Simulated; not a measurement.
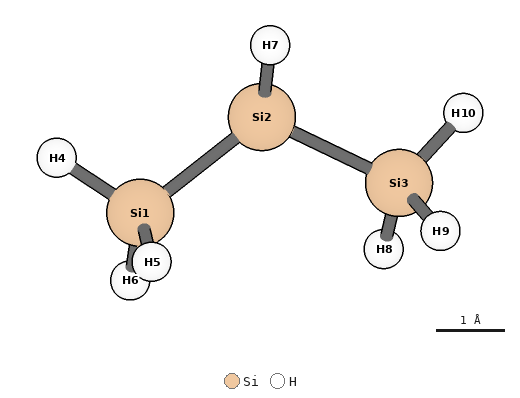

**Figure 1.** The input geometry (ball-and-stick view, seen at a tilt; atoms are numbered from 1 in the order of the input). Bond lengths as drawn: H–Si 1.49 Å and Si–Si 2.32 Å.

## Geometry relaxation, with input and output: Si3H7

The run: geometry relaxation of Si3H7, multiplicity 2. Method and program: r2SCANh/LANL2DZ, UKS, core potentials LANL2DZ.

Figures and captions count atoms from 1; the log counts them from 0 in places.

**The input**
```yaml
crystal:
  periodic: [false, false, false]
  atoms:
    - {symbol: Si, position_ang: [-1.326900, 0.854900, -1.209200]}
    - {symbol: Si, position_ang: [0.719400, -0.131600, -0.719600]}
    - {symbol: Si, position_ang: [1.000400, -1.003300, 1.416100]}
    - {symbol: H, position_ang: [-1.401176, 1.089156, -2.675531]}
    - {symbol: H, position_ang: [-1.448126, 2.157795, -0.502588]}
    - {symbol: H, position_ang: [-2.476265, -0.004816, -0.809232]}
    - {symbol: H, position_ang: [1.885800, 0.672200, -1.184600]}
    - {symbol: H, position_ang: [-0.178100, -1.849500, 1.741300]}
    - {symbol: H, position_ang: [1.115000, 0.064100, 2.449300]}
    - {symbol: H, position_ang: [2.228500, -1.840300, 1.468800]}
basis:
  gaussian:
    orbitals: LANL2DZ.json
relax: {}
hamiltonian:
  xc: {name: r2SCANh}
magnetization:
  spin_polarized: true
  initial_magnetization: 1
```

Hardware: 1 thread of Arm Neoverse V2, 128 GiB of memory available, shared host.

Launch command:
```bash
dft run input.yaml --threads 1 --pin off --max-ram 2610MiB --events-out events.jsonl --progress --plain --runs-dir runs
```

**Output**
```
The last accepted step is kept in runs//last_step.txt (removed where the run ends without a failure and the disk answers)
Functional definition: r2SCANh
  name "r2SCANh"
  parameter a = 0.1
  parameter k0 = 0.174
  parameter k1 = 0.065
  parameter a1 = 4.9479
  exchange = (1 - a)*r2scan_x(k0 = k0, k1 = k1, a1 = a1) + a*exact_x
  correlation = r2scan_c
523 factors; integrals over basis functions are off by at most 2.6e-4 eV
mean field evaluation 1: about -429.1015 eV, gradient 4.4e0 eV
mean field evaluation 2: about -429.3011 eV, gradient 1.2e0 eV
mean field evaluation 4: about -429.3169 eV, gradient 1.3e-1 eV
mean field evaluation 8: about -429.2377 eV, gradient 8.4e-3 eV
mean field -429.23772277 eV, -15.7741953639 hartree, gradient 6.3e-5 eV, S^2 0.755605; 0 other end points of the search recorded, 0 dependent functions left out
the calculation of the forces begins
reference -429.23773436 eV, -15.7741957901 hartree; 10, 9 occupied and 28, 29 virtual orbitals, 523 factors
relax step   1: F+E_penalty+E_count = -429.23772277 eV  Δ(F+E_penalty+E_count) = +0.000e0 eV  max|allowed force component| = 1.282e-1 eV/Å  Δτ_max = 0.0000 Å  (25 SCF iters, accepted)
these checks for a lower state are left out or cut short: starts, cluster_reference, orbital_swaps, neighbouring_geometries, increment
523 factors; integrals over basis functions are off by at most 2.6e-4 eV
mean field evaluation 16: about -429.3145 eV, gradient 8.5e-1 eV
mean field -429.23965015 eV, -15.7742661940 hartree, gradient 2.1e-5 eV, S^2 0.755564; 0 other end points of the search recorded, 0 dependent functions left out
the calculation of the forces begins
reference -429.23966174 eV, -15.7742666199 hartree; 10, 9 occupied and 28, 29 virtual orbitals, 523 factors
relax step   2: F+E_penalty+E_count = -429.23965015 eV  Δ(F+E_penalty+E_count) = -1.927e-3 eV  max|allowed force component| = 1.125e-1 eV/Å  Δτ_max = 0.0578 Å  (28 SCF iters, accepted)
these checks for a lower state are left out or cut short: starts, cluster_reference, orbital_swaps, neighbouring_geometries, increment
523 factors; integrals over basis functions are off by at most 2.6e-4 eV
mean field -429.24415895 eV, -15.7744318893 hartree, gradient 2.1e-5 eV, S^2 0.755671; 0 other end points of the search recorded, 0 dependent functions left out
the calculation of the forces begins
reference -429.24417057 eV, -15.7744323163 hartree; 10, 9 occupied and 28, 29 virtual orbitals, 523 factors
relax step   3: F+E_penalty+E_count = -429.24415895 eV  Δ(F+E_penalty+E_count) = -4.509e-3 eV  max|allowed force component| = 2.225e-2 eV/Å  Δτ_max = 0.0451 Å  (28 SCF iters, accepted)
these checks for a lower state are left out or cut short: starts, cluster_reference, orbital_swaps, neighbouring_geometries, increment
523 factors; integrals over basis functions are off by at most 2.6e-4 eV
mean field evaluation 32: about -429.2442 eV, gradient 7.7e-5 eV
mean field -429.24421967 eV, -15.7744341206 hartree, gradient 2.7e-5 eV, S^2 0.755646; 0 other end points of the search recorded, 0 dependent functions left out
the calculation of the forces begins
reference -429.24423128 eV, -15.7744345474 hartree; 10, 9 occupied and 28, 29 virtual orbitals, 523 factors
relax step   4: F+E_penalty+E_count = -429.24421967 eV  Δ(F+E_penalty+E_count) = -6.072e-5 eV  max|allowed force component| = 1.311e-3 eV/Å  Δτ_max = 0.0044 Å  (22 SCF iters, accepted)
```

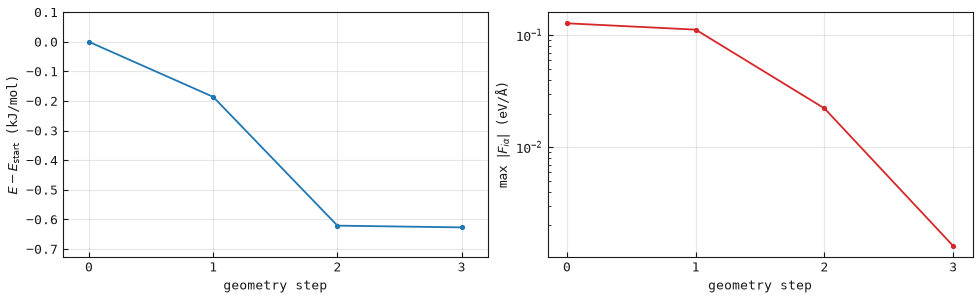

**Figure 2.** Progress of the relaxation, step by step (the first geometry is step 0 here and step 1 in the log).

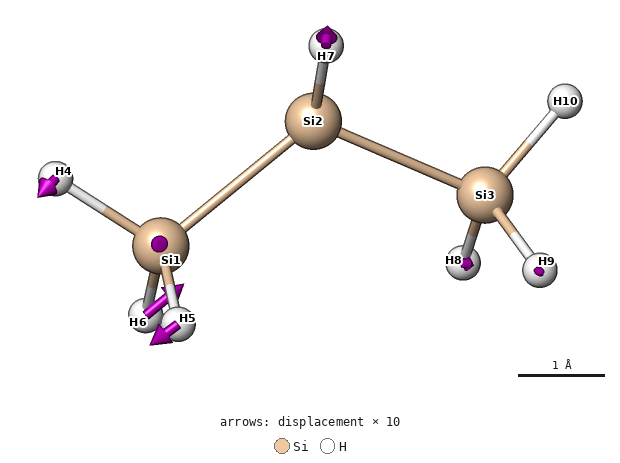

**Figure 3.** The starting structure with the displacements as pink arrows, magnified 10 times (ball-and-stick view, seen at a tilt). The two geometries are laid on each other by the best rigid fit. The largest move after the best rigid fit is that of H6, 0.059 Å. By element the largest moves are H 0.059 Å, Si 0.022 Å. Among the angles that change: Si2–Si1–H6 112.2° → 109.2°. The energy falls by 0.63 kJ/mol in 3 geometry steps. The largest force component goes from 0.13 to 0.0013 eV/Å. (Atoms are counted from 1 in the order of the input.)

```
523 factors; integrals over basis functions are off by at most 2.6e-4 eV
mean field -429.24421967 eV, -15.7744341206 hartree, gradient 2.7e-5 eV, S^2 0.755646; 1 other end points of the search recorded, 0 dependent functions left out
the calculation of the forces begins
reference -429.24423128 eV, -15.7744345474 hartree; 10, 9 occupied and 28, 29 virtual orbitals, 523 factors
Total energy: -429.24423128 eV, -15.7744345474 hartree
Atom 0 at    -1.317809     0.873258    -1.216247 Å, force     0.000948     0.000526     0.000124 eV/Å
Atom 1 at     0.719104    -0.131454    -0.718049 Å, force    -0.000940     0.000191     0.001311 eV/Å
Atom 2 at     0.995573    -1.007101     1.418180 Å, force     0.000033     0.001065    -0.000528 eV/Å
Atom 3 at    -1.423970     1.116282    -2.678625 Å, force    -0.000481     0.000146    -0.000236 eV/Å
Atom 4 at    -1.485084     2.175730    -0.513388 Å, force    -0.000195    -0.000732     0.000203 eV/Å
Atom 5 at    -2.422728    -0.027068    -0.797065 Å, force    -0.000500     0.000034    -0.000364 eV/Å
Atom 6 at     1.895989     0.644078    -1.197841 Å, force     0.001109     0.000082    -0.001188 eV/Å
Atom 7 at    -0.175450    -1.857635     1.753586 Å, force     0.000483    -0.000290     0.000406 eV/Å
Atom 8 at     1.106862     0.061297     2.449969 Å, force    -0.000466    -0.000451    -0.000260 eV/Å
Atom 9 at     2.226045    -1.838753     1.474229 Å, force     0.000010    -0.000570     0.000533 eV/Å
Dipole moment:    -0.006015     0.023973     0.022366 e Å
```

**Trajectory as extended XYZ (Å, eV, eV/Å), 4 frames, from step=1 to step=4**
```
10
Properties=species:S:1:pos:R:3:forces:R:3 step=1 energy=-429.23772
Si   -1.3269    0.8549   -1.2092   -0.0055  -0.0100  -0.0636
Si    0.7194   -0.1316   -0.7196    0.0150  -0.0651   0.0447
Si    1.0004   -1.0033    1.4161   -0.0002  -0.0275  -0.0080
H    -1.4012    1.0892   -2.6755   -0.0393   0.0502   0.0120
H    -1.4481    2.1578   -0.5026   -0.0562   0.0537  -0.0180
H    -2.4763   -0.0048   -0.8092    0.1282   0.0016   0.0127
H     1.8858    0.6722   -1.1846   -0.0467  -0.0024  -0.0097
H    -0.1781   -1.8495    1.7413    0.0254   0.0055   0.0209
H     1.1150    0.0641    2.4493   -0.0043  -0.0112  -0.0053
H     2.2285   -1.8403    1.4688   -0.0163   0.0051   0.0143
10
Properties=species:S:1:pos:R:3:forces:R:3 step=2 energy=-429.23965
Si   -1.3153    0.8791   -1.2297   -0.0818  -0.0776   0.0682
Si    0.7069   -0.1481   -0.7097    0.0319   0.1125  -0.0934
Si    1.0057   -1.0177    1.4262   -0.0392   0.0027   0.0297
H    -1.4271    1.1271   -2.6917    0.0348  -0.0396   0.0099
H    -1.4803    2.1864   -0.5353    0.0116  -0.0091   0.0226
H    -2.4209   -0.0210   -0.8044   -0.0149   0.0505  -0.0277
H     1.8569    0.6670   -1.1916    0.0562  -0.0508   0.0260
H    -0.1638   -1.8675    1.7703    0.0064  -0.0008   0.0010
H     1.1203    0.0532    2.4552   -0.0008   0.0032  -0.0088
H     2.2361   -1.8498    1.4854   -0.0042   0.0089  -0.0275
10
Properties=species:S:1:pos:R:3:forces:R:3 step=3 energy=-429.24416
Si   -1.3190    0.8741   -1.2178    0.0107  -0.0024   0.0105
Si    0.7192   -0.1289   -0.7166   -0.0223  -0.0167   0.0161
Si    0.9970   -1.0086    1.4200   -0.0055   0.0165  -0.0156
H    -1.4243    1.1166   -2.6803    0.0000  -0.0031  -0.0012
H    -1.4868    2.1773   -0.5164   -0.0009  -0.0001   0.0009
H    -2.4237   -0.0260   -0.7974    0.0005   0.0006  -0.0031
H     1.8949    0.6442   -1.2001    0.0158   0.0088  -0.0027
H    -0.1746   -1.8585    1.7548    0.0018  -0.0015  -0.0017
H     1.1083    0.0586    2.4532    0.0001  -0.0005  -0.0011
H     2.2275   -1.8401    1.4754   -0.0002  -0.0018  -0.0022
10
Properties=species:S:1:pos:R:3:forces:R:3 step=4 energy=-429.24422
Si   -1.3178    0.8733   -1.2162    0.0009   0.0005   0.0001
Si    0.7191   -0.1315   -0.7180   -0.0009   0.0002   0.0013
Si    0.9956   -1.0071    1.4182    0.0000   0.0011  -0.0005
H    -1.4240    1.1163   -2.6786   -0.0005   0.0001  -0.0002
H    -1.4851    2.1757   -0.5134   -0.0002  -0.0007   0.0002
H    -2.4227   -0.0271   -0.7971   -0.0005   0.0000  -0.0004
H     1.8960    0.6441   -1.1978    0.0011   0.0001  -0.0012
H    -0.1754   -1.8576    1.7536    0.0005  -0.0003   0.0004
H     1.1069    0.0613    2.4500   -0.0005  -0.0005  -0.0003
H     2.2260   -1.8388    1.4742    0.0000  -0.0006   0.0005
```

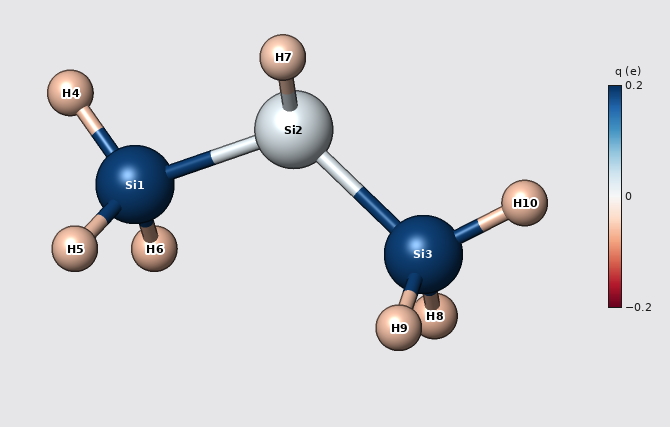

**Figure 4.** Mulliken charges, as the colour of each atom (ball-and-stick view, seen at a tilt; atoms are numbered from 1 in the order of the input). By element: Si +0.02 to +0.19 and H −0.06 to −0.05 e.

**Results in brief**

- outcome: converged
- total energy: −15.774435 hartree
- basis functions: 38
- largest force: 0.002 eV/Å
- ⟨S²⟩: 0.756
- SCF solution under orbital rotations: stable
- dipole moment: 0.16 D
- wall time: 16 s
- peak memory: 0.18 GiB
